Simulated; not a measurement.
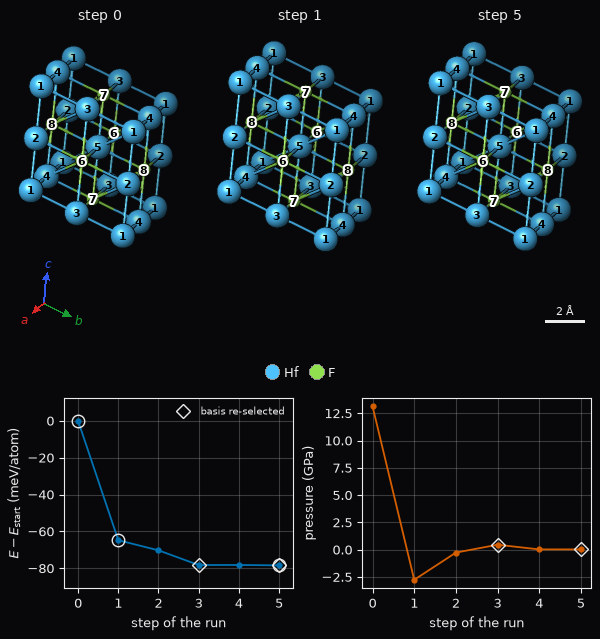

Frames of a relaxation of a crystal of Hf$_{5}$F$_{3}$ (a generated structure, set up in Im-3m) (coarse preliminary run), marked on the history of the run. A ball-and-stick model of the cell of the calculation, seen slightly off an axis.

The calculation used an electronic-structure code, DFT PBE, scalar-relativistic, plane waves, PAW. (plane-wave cutoff 420 eV; k-point mesh 4 × 4 × 4; occupations gaussian; smearing width 0.1 eV; no spin polarisation; cell and atoms relaxed; force threshold 0.04 eV/Å; at most 70 steps)

Q: What happens along the run?

A: After 3 accepted moves (5 points after the start) the energy has fallen by 78.4 meV per atom. All forces vanish by symmetry, so only the cell relaxes. Pressure: 13.13 GPa at the start and 0.03 GPa at the end. The SCF was repeated twice at an unchanged geometry on a basis and grid sized afresh for the cell, which shifted the energy by 8.0 meV per atom at most. No atom moves by more than 0.005 Å relative to the cell. The drawn cell changes as follows: a = b = c 5.506 → 5.733 Å (+4.1 %); the volume changes by +12.9 %. Some distances before and after: Hf2–Hf3 3.179 → 3.310 Å, Hf1–Hf2 2.753 → 2.867 Å, Hf2–F6 2.753 → 2.867 Å. The space group stays Im-3m (No. 229). Energy changes below include the shifts from bases selected anew. From step 0 to 1: volume +15.3 %, energy −64.8 meV per atom. From step 1 to 5: volume −2.1 %, energy −13.6 meV per atom.

The PBE cell relaxation behind this (8 atoms in its input) took 32 s (wall time) on one thread of Intel Xeon Platinum 8488C (Sapphire Rapids), with a peak memory of 0.5 GiB. Command: `dft run input.yaml --threads 1 --pin off --max-ram 2048MiB --backend cpu --events-out ev --progress --plain --runs-dir out`. The host was shared, so the time is rough. The program was a development build.
